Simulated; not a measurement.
# UB3LYP/6-31G(d) (Cartesian functions) run of CN (SMILES [C]#N)

Aim: the electronic atomisation energy of CN at UB3LYP/6-31G* (Cartesian functions), from 3 runs. 

The results are computed with an electronic-structure code.

## 1. The system as given

The species is CN (2 atoms), typed as a doublet with charge 0. As SMILES, `[C]#N`. Geometry: relaxed at PBE0-D4/def2-TZVP.

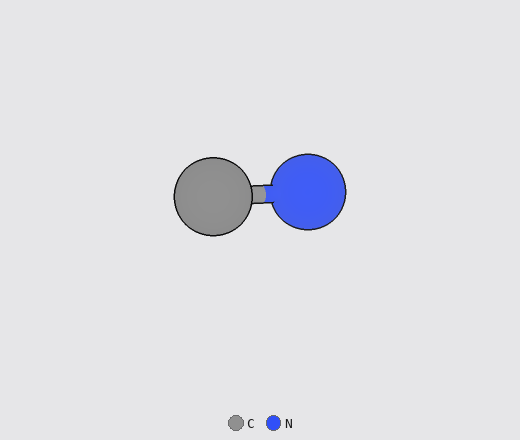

Viewed from a chosen angle; carbon grey, nitrogen blue.

## 2. A single-point energy at UB3LYP/6-31G(d) (Cartesian functions)

File molecule.yaml:

```yaml
crystal:
  periodic: [false, false, false]
  atoms:
    - symbol: C
      position_ang: [0.495600, -0.160400, 0.255200]
    - symbol: "N"
      position_ang: [-0.495600, 0.160400, -0.255200]
basis:
  gaussian:
    orbitals: "6-31G*"
magnetization:
  spin_polarized: true
  initial_magnetization: 1
hamiltonian:
  xc: {name: B3LYP}
accuracy: high
output:
  orbitals: {seedname: orbitals}
```

Launch:

```console
$ dft run molecule.yaml --threads 1 --pin off --max-ram 3480MiB --events-out events.jsonl --progress --plain --runs-dir runs
```

Standard output:

```text
Warning: RAYON_NUM_THREADS=1 ignored (pool sized by the plan → 1); use --threads N
Functional definition: B3LYP
  name "B3LYP"
  parameter a0 = 0.2
  parameter ax = 0.72
  parameter ac = 0.81
  exchange = (1 - a0 - ax)*slater_x + ax*b88_x + a0*exact_x
  correlation = (1 - ac)*vwn_rpa_c + ac*lyp_c
545 factors; integrals over basis functions are off by at most 2.7e-9 eV
mean field evaluation 1: about -2519.3427 eV, gradient 2.9e1 eV
mean field evaluation 2: about -2493.1403 eV, gradient 7.8e1 eV
mean field evaluation 4: about -2522.7930 eV, gradient 1.4e0 eV
mean field evaluation 8: about -2522.8041 eV, gradient 8.8e-2 eV
mean field evaluation 16: about -2522.8043 eV, gradient 4.1e-6 eV
mean field -2522.80427821 eV, -92.7113472060 hartree, gradient 5.8e-8 eV, S^2 0.757248; 1 other end points of the search recorded, 0 dependent functions left out
reference -2522.80429801 eV, -92.7113479338 hartree; 7, 6 occupied and 23, 24 virtual orbitals, 545 factors
Total energy: -2522.80429801 eV, -92.7113479338 hartree
```

Run time: 1.3 s. Hardware: 1 thread of Arm Neoverse V1, shared host; peak memory 0.093 GiB.

## 3. The C atom, same level

File in.yaml:

```yaml
crystal:
  periodic: [false, false, false]
  atoms:
    - {symbol: C, position_ang: [0.000000, 0.000000, 0.000000]}
basis:
  gaussian:
    orbitals: "6-31G*"
magnetization:
  spin_polarized: true
  initial_magnetization: 2
hamiltonian:
  xc: {name: B3LYP}
accuracy: high
```

Run the same way, it converges to -37.84628 Eh (log not shown).

## 4. The N atom

File in.yaml:

```yaml
crystal:
  periodic: [false, false, false]
  atoms:
    - {symbol: N, position_ang: [0.000000, 0.000000, 0.000000]}
basis:
  gaussian: {orbitals: "6-31G*"}
magnetization: {spin_polarized: true, initial_magnetization: 3}
hamiltonian: {xc: {name: B3LYP}}
accuracy: high
```

Launch:

```console
$ dft run in.yaml --threads 1 --pin off --max-ram 3480MiB --events-out events.jsonl --progress --plain --runs-dir runs
```

Standard output (excerpt; [...] marks lines left out):

```text
Warning: RAYON_NUM_THREADS=1 ignored (pool sized by the plan → 1); use --threads N
[... 7 set-up lines as earlier in the session ...]
99 factors; integrals over basis functions are off by at most 1.4e-9 eV
mean field evaluation 1: about -1485.1959 eV, gradient 5.5e0 eV
mean field evaluation 2: about -1485.2792 eV, gradient 3.0e0 eV
mean field evaluation 4: about -1485.3197 eV, gradient 1.1e-1 eV
mean field evaluation 8: about -1485.3196 eV, gradient 3.6e-4 eV
mean field -1485.31960896 eV, -54.5844888436 hartree, gradient 7.5e-8 eV, S^2 3.752381; 0 other end points of the search recorded, 0 dependent functions left out
reference -1485.31962385 eV, -54.5844893906 hartree; 5, 2 occupied and 10, 13 virtual orbitals, 99 factors
Total energy: -1485.31962385 eV, -54.5844893906 hartree
```

Wall time 0.32 s (1 thread of Arm Neoverse V1, shared host).

## 5. What came out

At UB3LYP/6-31G* (Cartesian functions):

| quantity | value |
| --- | --- |
| molecule: total energy | -92.71135 Eh |
| molecule: HOMO energy (highest over α and β) | -10.29 eV |
| molecule: LUMO energy (lowest over α and β) | -6.56 eV |
| molecule: ⟨S²⟩ | 0.757 |
| C atom: total energy | -37.84628 Eh |
| C atom: ⟨S²⟩ | 2.002 |
| N atom: total energy | -54.58449 Eh |
| N atom: ⟨S²⟩ | 3.752 |
| electronic atomisation energy | 7.635 eV |

In words: Taking the molecule apart into free atoms costs 7.63 eV (176 kcal/mol), before zero-point energy and without spin-orbit coupling.
